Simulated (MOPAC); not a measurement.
Property calculation, with input and output: C₃HF₅O (part 1 of 2)

The run: property calculation of C₃HF₅O, SMILES O=C(C(F)F)C(F)(F)F. Method and program: PM6-DH2, closed shell, dispersion DH2, COSMO solvent (MOPAC 23.2.5).

Some settings of this run were made unusual or wrong on purpose. The geometry: force field.

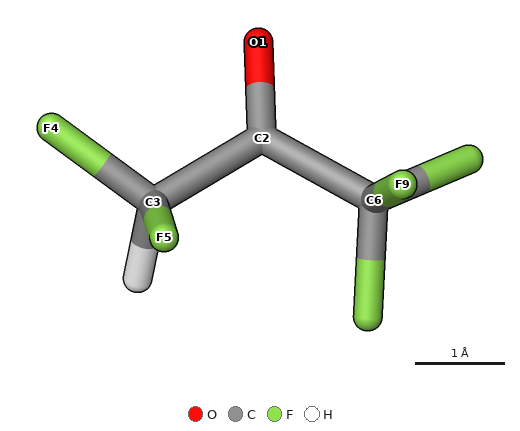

The input geometry (stick view, seen at a tilt; atoms are numbered from 1 in the order of the input).

The input (job.mop):
```
PM6-DH2 MULLIK EPS=0.5 DAMP=0.5 PL ITRY=78 SCFCRT=0.01 1SCF PULAY LOCALIZE AUX(PRECISION=6) THREADS=1


O 0.286300 1 -1.793200 1 -0.807000 1
C 0.083400 1 -0.641800 1 -0.300500 1
C 0.423800 1 0.645000 1 -0.995400 1
F 1.421600 1 0.477300 1 -1.999500 1
F 1.035600 1 1.527500 1 -0.148400 1
C -0.533300 1 -0.402500 1 1.048300 1
F -1.451500 1 0.564700 1 1.017100 1
F -1.120200 1 -1.505700 1 1.533100 1
F 0.378800 1 -0.026500 1 2.031400 1
H -0.441300 1 1.104000 1 -1.376100 1
```

Run on 1 thread of Arm Neoverse N1, 98 GiB of memory available, shared host.

Launch command:
```bash
mopac job.mop
```

The program's output:
```
MOPAC v23.2.5
PM6-DH2 CALCULATION RESULTS

 *  PM6-DH2    - CORRECT DISPERSION AND HYDROGEN BOND TERMS USING PM6-DH2
 *  EPS=0.5    - USE COSMO IMPLICIT SOLVATION MODEL
 *  PULAY      - PULAY'S METHOD TO BE USED IN SCF
 *  1SCF       - DO 1 SCF AND THEN STOP
 *  THREADS=1  - MULTI-THREADING NOT USED
 *  SCFCRT     - DEFAULT SCF CRITERION REPLACED BY   0.100E-01
 *  ITRY=      - DO A MAXIMUM OF    78 ITERATIONS FOR SCF
 *  DAMP=      - DAMP SCF OSCILLATIONS USING DAMP=  0.50
 *  AUX        - OUTPUT AUXILIARY INFORMATION
 *  LOCALIZE   - LOCALIZED ORBITALS TO BE PRINTED
 *  MULLIK     - THE MULLIKEN ANALYSIS TO BE PERFORMED
 *  PL         - MONITOR CONVERGENCE IN DENSITY MATRIX
PM6-DH2 MULLIK EPS=0.5 DAMP=0.5 PL ITRY=78 SCFCRT=0.01 1SCF PULAY LOCALIZE AUX(PRECISION=6) THREADS=1

   ATOM   CHEMICAL          X               Y               Z
  NUMBER   SYMBOL      (ANGSTROMS)     (ANGSTROMS)     (ANGSTROMS)

     1       O          0.28630000  *  -1.79320000  *  -0.80700000  *
     2       C          0.08340000  *  -0.64180000  *  -0.30050000  *
     3       C          0.42380000  *   0.64500000  *  -0.99540000  *
     4       F          1.42160000  *   0.47730000  *  -1.99950000  *
     5       F          1.03560000  *   1.52750000  *  -0.14840000  *
     6       C         -0.53330000  *  -0.40250000  *   1.04830000  *
     7       F         -1.45150000  *   0.56470000  *   1.01710000  *
     8       F         -1.12020000  *  -1.50570000  *   1.53310000  *
     9       F          0.37880000  *  -0.02650000  *   2.03140000  *
    10       H         -0.44130000  *   1.10400000  *  -1.37610000  *

          CARTESIAN COORDINATES

    NO.       ATOM           X           Y           Z

     1         O          0.2863     -1.7932     -0.8070
     2         C          0.0834     -0.6418     -0.3005
     3         C          0.4238      0.6450     -0.9954
     4         F          1.4216      0.4773     -1.9995
     5         F          1.0356      1.5275     -0.1484
     6         C         -0.5333     -0.4025      1.0483
     7         F         -1.4515      0.5647      1.0171
     8         F         -1.1202     -1.5057      1.5331
     9         F          0.3788     -0.0265      2.0314
    10         H         -0.4413      1.1040     -1.3761

           Empirical Formula: C3 H O F5  =    10 atoms

      MOLECULAR POINT GROUP   :   C1

      RHF CALCULATION, NO. OF DOUBLY OCCUPIED LEVELS = 27

  SCF CRITERION =    0.1000E-01
 ITERATION   1 PLS= 0.100E+01 0.000E+00 ENERGY     4789.166792 DELTAE 4689.1667918
 ITERATION   2 PLS= 0.112E+01 0.000E+00 ENERGY       26.785738 DELTAE-4762.3810540
 ITERATION   3 PLS= 0.224E+00 0.000E+00 ENERGY     -190.421148 DELTAE -217.2068861
 ITERATION   4 PLS= 0.978E-01 0.000E+00 ENERGY     -306.752969 DELTAE -116.3318211
 ITERATION   5 PLS= 0.294E-01 0.000E+00 ENERGY     -261.957745 DELTAE   44.7952242
 ITERATION   6 PLS= 0.158E-01 0.000E+00 ENERGY     -264.985567 DELTAE   -3.0278216
 ITERATION   7 PLS= 0.133E-01 0.000E+00 ENERGY     -273.766297 DELTAE   -8.7807302
 ITERATION   8 PLS= 0.330E-04 0.000E+00 ENERGY     -268.344336 DELTAE    5.4219608
 ITERATION   9 PLS= 0.548E-05 0.000E+00 ENERGY     -268.364554 DELTAE   -0.0202174
 ITERATION   1 PLS= 0.147E-05 0.000E+00 ENERGY     -266.280210 DELTAE -366.2802100
 ITERATION   2 PLS= 0.143E-01 0.000E+00 ENERGY     -266.409992 DELTAE   -0.1297821
 ITERATION   3 PLS= 0.477E-05 0.000E+00 ENERGY     -266.419430 DELTAE   -0.0094381
 ITERATION   4 PLS= 0.623E-06 0.000E+00 ENERGY     -266.421305 DELTAE   -0.0018751

 -------------------------------------------------------------------------------
 PM6-DH2 MULLIK EPS=0.5 DAMP=0.5 PL ITRY=78 SCFCRT=0.01 1SCF PULAY LOCALIZE AUX(PRECISION=6) THREADS=1

     1SCF WAS SPECIFIED, SO BFGS WAS NOT USED
     SCF FIELD WAS ACHIEVED

                              PM6-DH2 CALCULATION

          FINAL HEAT OF FORMATION =       -267.15857 KCAL/MOL =   -1117.79144 KJ/MOL
          VAN DER WAALS AREA      =        134.65 SQUARE ANGSTROMS

          DIELECTRIC ENERGY       =          0.07922 EV

          IONIZATION POTENTIAL    =         11.686273 EV
          HOMO LUMO ENERGIES (EV) =        -11.686 -2.098
          NO. OF FILLED LEVELS    =         27
          MOLECULAR WEIGHT        =        148.0323         POINT GROUP:  C1

          MOLECULAR DIMENSIONS (Angstroms)

            Atom       Atom       Distance
            F     8    F     4     4.78250
            F     5    O     1     3.21895
            F     9    H    10     2.55118

          SCF CALCULATIONS        =          2

          WALL-CLOCK TIME         =      0.020 SECONDS
          COMPUTATION TIME        =      0.018 SECONDS

   ATOM   CHEMICAL          X               Y               Z
  NUMBER   SYMBOL      (ANGSTROMS)     (ANGSTROMS)     (ANGSTROMS)

     1       O          0.28630000  *  -1.79320000  *  -0.80700000  *
     2       C          0.08340000  *  -0.64180000  *  -0.30050000  *
     3       C          0.42380000  *   0.64500000  *  -0.99540000  *
     4       F          1.42160000  *   0.47730000  *  -1.99950000  *
     5       F          1.03560000  *   1.52750000  *  -0.14840000  *
     6       C         -0.53330000  *  -0.40250000  *   1.04830000  *
     7       F         -1.45150000  *   0.56470000  *   1.01710000  *
     8       F         -1.12020000  *  -1.50570000  *   1.53310000  *
     9       F          0.37880000  *  -0.02650000  *   2.03140000  *
    10       H         -0.44130000  *   1.10400000  *  -1.37610000  *

                             CARTESIAN COORDINATES

   1    O        0.286300000    -1.793200000    -0.807000000
   2    C        0.083400000    -0.641800000    -0.300500000
   3    C        0.423800000     0.645000000    -0.995400000
   4    F        1.421600000     0.477300000    -1.999500000
   5    F        1.035600000     1.527500000    -0.148400000
   6    C       -0.533300000    -0.402500000     1.048300000
   7    F       -1.451500000     0.564700000     1.017100000
   8    F       -1.120200000    -1.505700000     1.533100000
   9    F        0.378800000    -0.026500000     2.031400000
  10    H       -0.441300000     1.104000000    -1.376100000

           Empirical Formula: C3 H O F5  =    10 atoms

      MOLECULAR POINT GROUP   :   C1

                  EIGENVALUES
 -43.58939 -43.32242 -43.08336 -42.91538 -42.51069 -32.45566 -28.77198 -25.74184
 -22.08989 -20.20147 -20.02506 -19.79632 -19.16475 -18.47725 -17.98907 -17.64379
 -17.49737 -17.30898 -17.20354 -16.45881 -16.28572 -16.18628 -16.04612 -15.57676
 -15.37951 -14.74213 -11.68627  -2.09806   0.07088   0.81722   0.95055   1.34028
   1.56514   1.63064   1.79679   2.59388   3.54928

              NET ATOMIC CHARGES AND DIPOLE CONTRIBUTIONS

  ATOM NO.   TYPE          CHARGE      No. of ELECS.   s-Pop       p-Pop
    1          O          -0.257690        6.2577     1.89704     4.36065
    2          C           0.305345        3.6947     1.15218     2.54248
    3          C           0.083086        3.9169     1.16410     2.75282
    4          F          -0.109723        7.1097     1.98016     5.12956
    5          F          -0.118075        7.1181     1.97439     5.14369
    6          C           0.336413        3.6636     1.18953     2.47406
    7          F          -0.143215        7.1432     1.97057     5.17264
    8          F          -0.120212        7.1202     1.97185     5.14836
    9          F          -0.126471        7.1265     1.97762     5.14885
   10          H           0.150542        0.8495     0.84946
 DIPOLE           X         Y         Z       TOTAL
 POINT-CHG.    -1.165     1.063    -0.821     1.778
 HYBRID         0.033    -0.022     0.204     0.208
 SUM           -1.132     1.040    -0.617     1.657

          ATOMIC ORBITAL ELECTRON POPULATIONS

     Atom    s        px        py        pz
    1  O   1.89704   1.38850   1.31661   1.65554
    2  C   1.15218   0.75696   0.90528   0.88024
    3  C   1.16410   0.95472   0.92615   0.87194
    4  F   1.98016   1.57913   1.97694   1.57349
    5  F   1.97439   1.82524   1.63755   1.68090
    6  C   1.18953   0.80666   0.78328   0.88412
    7  F   1.97057   1.61921   1.57667   1.97676
    8  F   1.97185   1.82696   1.44439   1.87701
    9  F   1.97762   1.64585   1.92162   1.58138
   10  H   0.84946

          NUMBER OF ITERATIONS =  15
          LOCALIZATION VALUE =  21.724092768

  NUMBER OF CENTERS  LMO ENERGY     COMPOSITION OF ORBITALS
                                    (AS PERCENT OF THE LMO)

   1    1.0013        -41.31242   F  7 99.93
   2    1.0010        -41.21507   F  9 99.95
   3    1.0009        -41.14773   F  5 100.0
   4    1.0012        -41.13657   F  8 99.94
   5    1.0006        -41.06482   F  4 100.0
   6    1.9999        -25.82891   O  1 54.41   C  2 45.17
   7    1.0104        -24.74535   O  1 99.48
   8    2.0223        -22.93165   C  6 51.98   C  2 47.36
   9    1.9590        -22.18085   F  7 58.81   C  6 40.57
  10    2.0208        -22.12930   C  2 50.30   C  3 49.17
  11    1.9689        -21.73618   F  8 57.79   C  6 41.70
  12    1.9834        -20.96748   C  3 57.24   H 10 42.02
  13    1.9776        -20.83433   F  5 57.16   C  3 42.30
  14    1.9832        -20.78457   F  9 57.24   C  6 42.02
  15    1.9841        -19.63346   F  4 56.27   C  3 43.29
  16    1.0225        -18.02792   F  7 98.89
  17    1.0292        -18.01272   F  7 98.56
  18    1.0303        -17.68276   F  8 98.51
  19    1.0234        -17.65809   F  8 98.85
  20    1.0206        -17.54980   F  5 98.98
  21    1.0138        -17.53171   F  5 99.32
  22    1.0211        -17.51617   F  9 98.96
  23    1.0197        -17.51281   F  9 99.02
  24    1.0126        -17.16172   F  4 99.37
  25    1.0142        -17.14906   F  4 99.30
  26    1.8527        -15.56116   O  1 64.76   C  2 34.70
  27    1.1404        -13.13718   O  1 93.55   C  2  3.65   C  6  1.46   C  3  1.21

                     LOCALIZED ORBITALS

    ROOT NO.    1           2           3           4           5           6

           -41.31242   -41.21507   -41.14773   -41.13657   -41.06482   -25.82891

  S  O   1  -0.00019    -0.00001    -0.00027     0.00060     0.00058     0.23942
 PX  O   1  -0.00124     0.00426     0.00324    -0.00016     0.00163    -0.13496
 PY  O   1  -0.00096    -0.00084    -0.00228     0.00057    -0.00006     0.62796
 PZ  O   1  -0.00342    -0.00038     0.00194    -0.00186     0.00176     0.27240

  S  C   2   0.00823     0.00762     0.00606     0.00761     0.00514     0.41546
 PX  C   2  -0.00001    -0.01003    -0.00318    -0.00235    -0.00250     0.05978
 PY  C   2  -0.00069     0.00073     0.00543     0.00346     0.00688    -0.48104
 PZ  C   2   0.01173     0.00581    -0.00769     0.00972    -0.00257    -0.20997

  S  C   3  -0.00143    -0.00137    -0.01084    -0.00198    -0.00955    -0.02223
 PX  C   3   0.00026    -0.00004     0.00232    -0.00009     0.00394     0.00577
 PY  C   3   0.00124     0.00140     0.00582     0.00320     0.00110     0.00258
 PZ  C   3   0.00008    -0.00045     0.00274    -0.00015    -0.00412    -0.03074

  S  F   4   0.00012     0.00013     0.00063     0.00018     0.98855    -0.00154
 PX  F   4  -0.00079    -0.00084    -0.00374    -0.00108     0.10413     0.00695
 PY  F   4  -0.00009    -0.00007     0.00020    -0.00013    -0.01562    -0.00085
 PZ  F   4   0.00079     0.00091     0.00358     0.00111    -0.10662    -0.00594

  S  F   5  -0.00006     0.00003     0.98491    -0.00012     0.00052     0.00316
 PX  F   5   0.00020    -0.00015     0.07403     0.00030    -0.00187    -0.00913
 PY  F   5   0.00014    -0.00042     0.11280     0.00019    -0.00265    -0.01307
 PZ  F   5   0.00023    -0.00020     0.10640     0.00046    -0.00206    -0.01058

  S  C   6  -0.01416    -0.01211    -0.00056    -0.01396    -0.00203    -0.02598
 PX  C   6  -0.00676     0.00520    -0.00023    -0.00332    -0.00109    -0.00839
 PY  C   6   0.00744     0.00182     0.00054    -0.00868     0.00143    -0.02602
 PZ  C   6  -0.00065     0.00661     0.00029     0.00305     0.00154     0.01120

  S  F   7   0.98179     0.00106    -0.00006     0.00141    -0.00011     0.00335
 PX  F   7  -0.12873     0.00417    -0.00020     0.00625    -0.00023     0.01369
 PY  F   7   0.13698    -0.00493     0.00017    -0.00570     0.00022    -0.01252
 PZ  F   7  -0.00972    -0.00020     0.00004     0.00008    -0.00007     0.00006

  S  F   8   0.00133     0.00095     0.00011     0.98304     0.00018    -0.00168
 PX  F   8   0.00420     0.00232     0.00041    -0.07869     0.00067    -0.00358
 PY  F   8   0.00655     0.00504     0.00052    -0.15102     0.00088    -0.00586
 PZ  F   8  -0.00297    -0.00265    -0.00034     0.06332    -0.00059     0.00300

  S  F   9   0.00112     0.98663     0.00005     0.00107     0.00006     0.00213
 PX  F   9  -0.00488     0.10655    -0.00030    -0.00493    -0.00032    -0.00920
 PY  F   9  -0.00262     0.04296    -0.00024    -0.00152    -0.00030    -0.00263
 PZ  F   9  -0.00563     0.11333    -0.00050    -0.00571    -0.00059    -0.01075

  S  H  10   0.00163     0.00003     0.00892     0.00060     0.00868     0.01184

    ROOT NO.    7           8           9          10          11          12

           -24.74535   -22.93165   -22.18085   -22.12930   -21.73618   -20.96748
```
